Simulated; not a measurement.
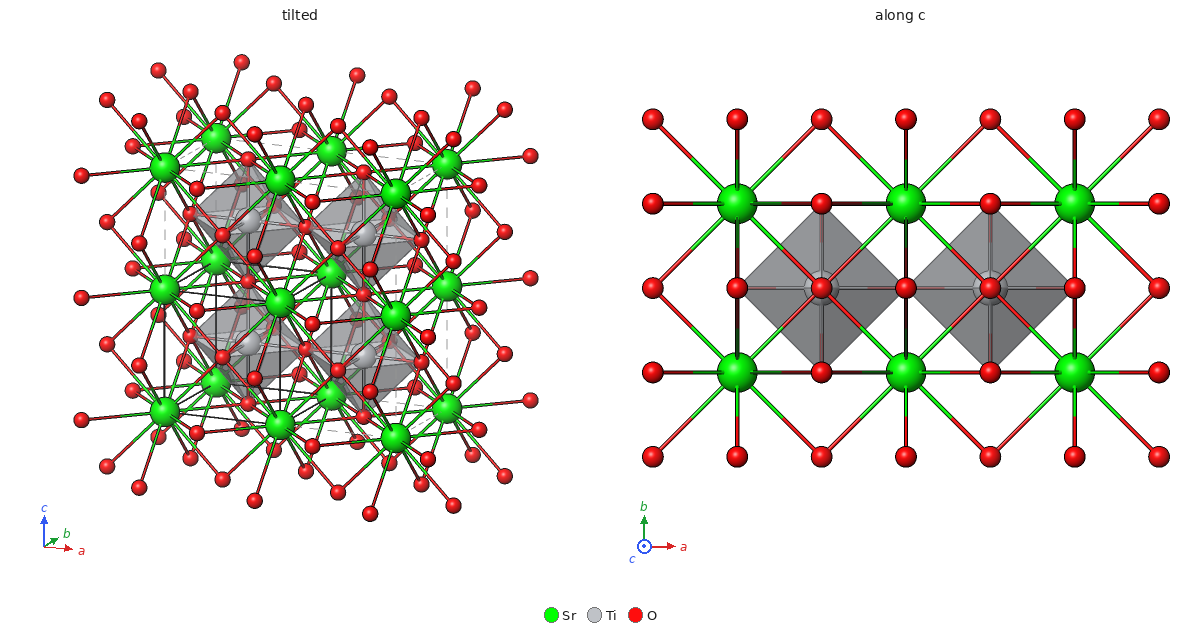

Structure drawing (polyhedral), viewed slightly off an axis and along the c axis. The solid frame is a single conventional unit cell within a 2×1×2 block. Some neighbours outside the box are added.

SrTiO$_{3}$, space group Pm-3m (No. 221), a = 3.91 Å, b = 3.91 Å, c = 3.91 Å, α = 90.00°, β = 90.00°, γ = 90.00°.

Calculation details: unnamed code, DFT PBE+D3(BJ), scalar-relativistic, plane waves, PAW; a plane-wave cutoff of 420 eV, Brillouin-zone sampling on an 8×8×8 mesh, no spin polarisation.

How large a gap does the method give, if there is one?

A semiconductor at this level, with a gap of 1.88 eV on the k-mesh (the true edges may lie between mesh points, so the gap can be somewhat smaller).

Which way would the volume go on relaxing?

The computed pressure is -0.1 GPa, close to zero.

The model was built from a structure type filled with these elements by a generator (whether the compound takes this form wasn't checked). Earlier steps of the study may have refined or changed the cell and positions. It was the input of a calculation with the program.

Run time: the PBE+D3(BJ) elastic-constant run behind this (5 atoms in its input) needed 17 s of wall time on 2 threads of Intel Xeon Platinum 8375C (Ice Lake), with a peak memory of 0.52 GiB. The host was shared, so the time is rough. The program was a development build.
